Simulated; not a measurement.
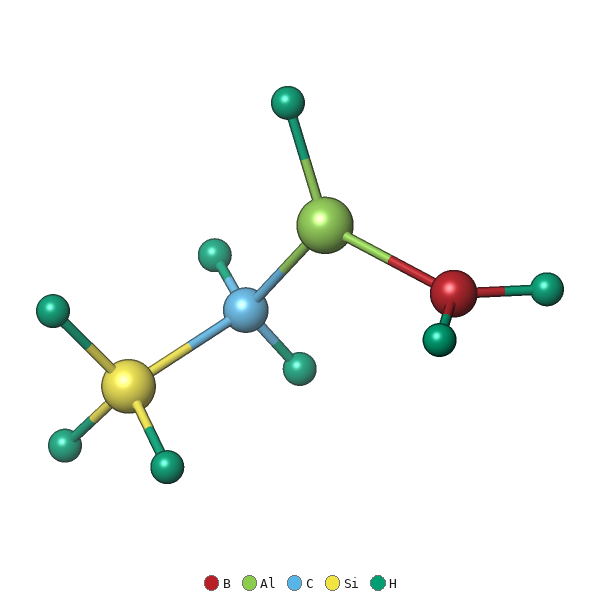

Rendered structure (ball-and-stick style). Every bond is drawn as one stick, whatever its order.

Identify the structure.

It has 12 atoms: 1 carbon, 8 hydrogen, 1 aluminium, 1 boron and 1 silicon (CH₈AlBSi). As SMILES it reads `[BH2][AlH][CH2][SiH3]`. Among its groups: Si–H bond, B–H bond. The point group is C1. Coordination: 1 B trigonal planar; 1 Al trigonal planar; 1 C tetrahedral; 1 Si tetrahedral.

More results for the same structure follow; atom numbers are the same in all pictures, views and colours differ. Computed geometry: PBE0-D4/def2-TZVP optimisation.

### Shape

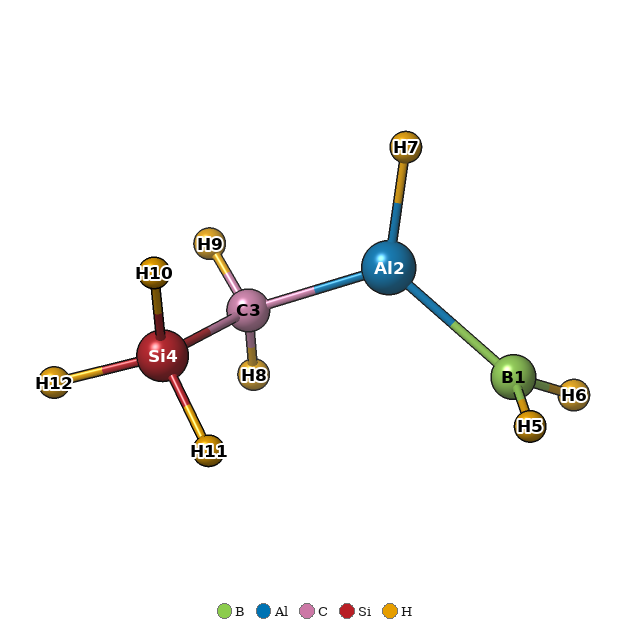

Estimate the angles Al2–B1–H5, Al2–B1–H6, B1–Al2–C3, B1–Al2–H7, C3–Al2–H7, Al2–C3–Si4, Al2–C3–H8, Al2–C3–H9, Si4–C3–H8, Si4–C3–H9, C3–Si4–H10, C3–Si4–H11, C3–Si4–H12.

```json
{"angle": "Al2–B1–H5", "degrees": "122.8"}
{"angle": "Al2–B1–H6", "degrees": "123.1"}
{"angle": "B1–Al2–C3", "degrees": "121.6"}
{"angle": "B1–Al2–H7", "degrees": "120.7"}
{"angle": "C3–Al2–H7", "degrees": "117.6"}
{"angle": "Al2–C3–Si4", "degrees": "113.2"}
{"angle": "Al2–C3–H8", "degrees": "110.5"}
{"angle": "Al2–C3–H9", "degrees": "109.1"}
{"angle": "Si4–C3–H8", "degrees": "107.7"}
{"angle": "Si4–C3–H9", "degrees": "108.1"}
{"angle": "C3–Si4–H10", "degrees": "110.5"}
{"angle": "C3–Si4–H11", "degrees": "110.2"}
{"angle": "C3–Si4–H12", "degrees": "112.9"}
```

### Electronic properties

Properties computed with RKS ωB97M-V/def2-TZVPP.

> Estimate the HOMO–LUMO gap.

9.09 eV.

> What is the HOMO energy (Kohn–Sham orbital)?

−9.50 eV.

> Give the dipole moment at this level.

1.06 D.

### Vibrations

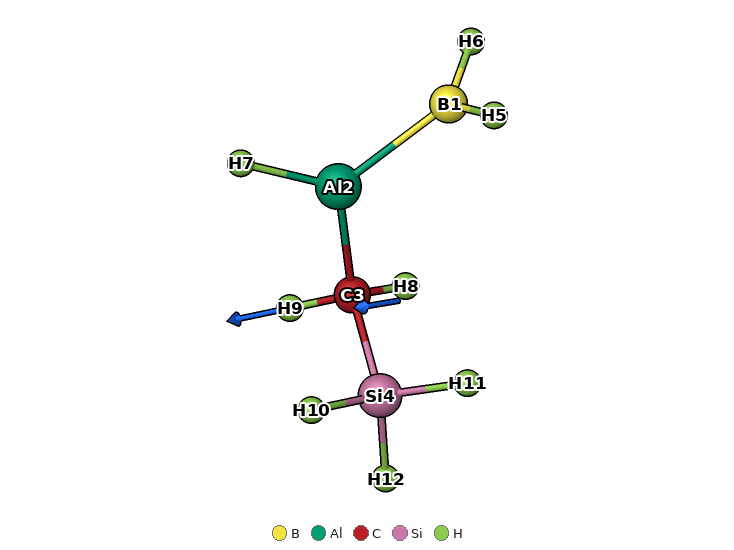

The arrows show one normal mode. Harmonic vibrations computed with RKS PBE0-D4/def2-TZVP at a stationary point of the same level.

> Describe the motion.

Mostly out-of-phase stretching of 2 C–H bonds.

> At what wavenumber does it lie?

3109 cm⁻¹; it is mode 30 of 30 counted from the lowest.

### Charges

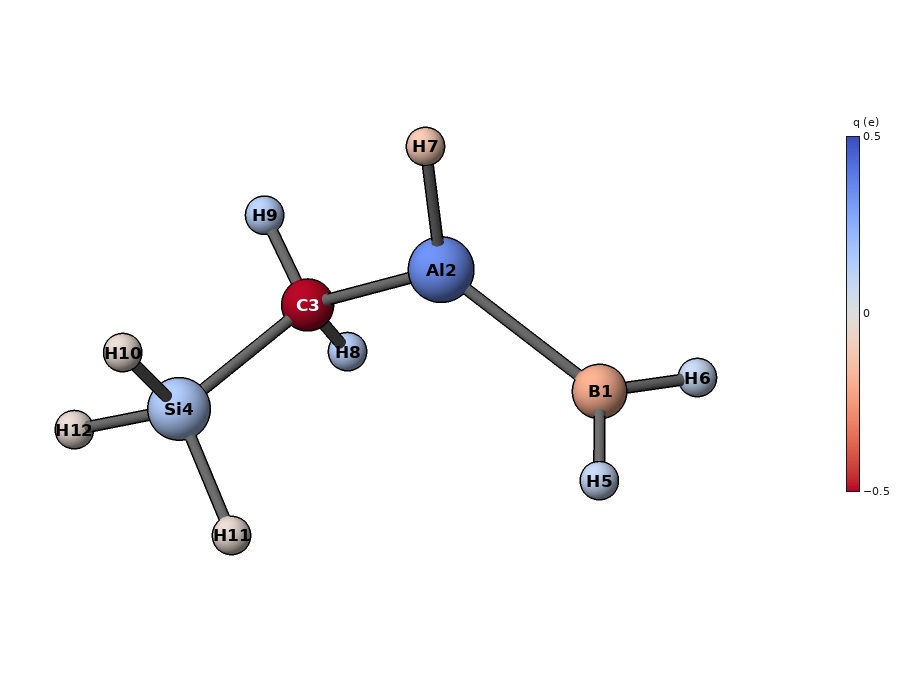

Atoms are coloured by their Mulliken charges. Level of theory: RKS ωB97M-V/def2-TZVPP.

> Which atom carries the highest charge (most positive or least negative)?

Al2 (0.34 e).

> And the lowest?

C3 (−0.49 e).

List the Mulliken charges.

| atom | value (e) |
| --- | --- |
| B1 | −0.20 |
| Al2 | 0.34 |
| C3 | −0.49 |
| Si4 | 0.15 |
| H5 | 0.09 |
| H6 | 0.08 |
| H7 | −0.11 |
| H8 | 0.13 |
| H9 | 0.12 |
| H10 | −0.03 |
| H11 | −0.03 |
| H12 | −0.03 |

Mulliken values depend strongly on the basis set and can even reverse the polarity of a bond.

Wall-clock times with 12 atoms in the input: wB97M-V/def2-TZVPP single point, 18 s; PBE0-D4/def2-TZVP relaxation, 26 s; PBE0-D4/def2-TZVP vibrational analysis, 3.5 min. They ran on 2 threads of Arm Neoverse V2. Launch command: `dft run in.yaml --threads 2 --pin off --events-out ev --progress --plain --max-ram 4352MiB`. This isn't a like-for-like benchmark. The hosts were shared, and the program was a development build.
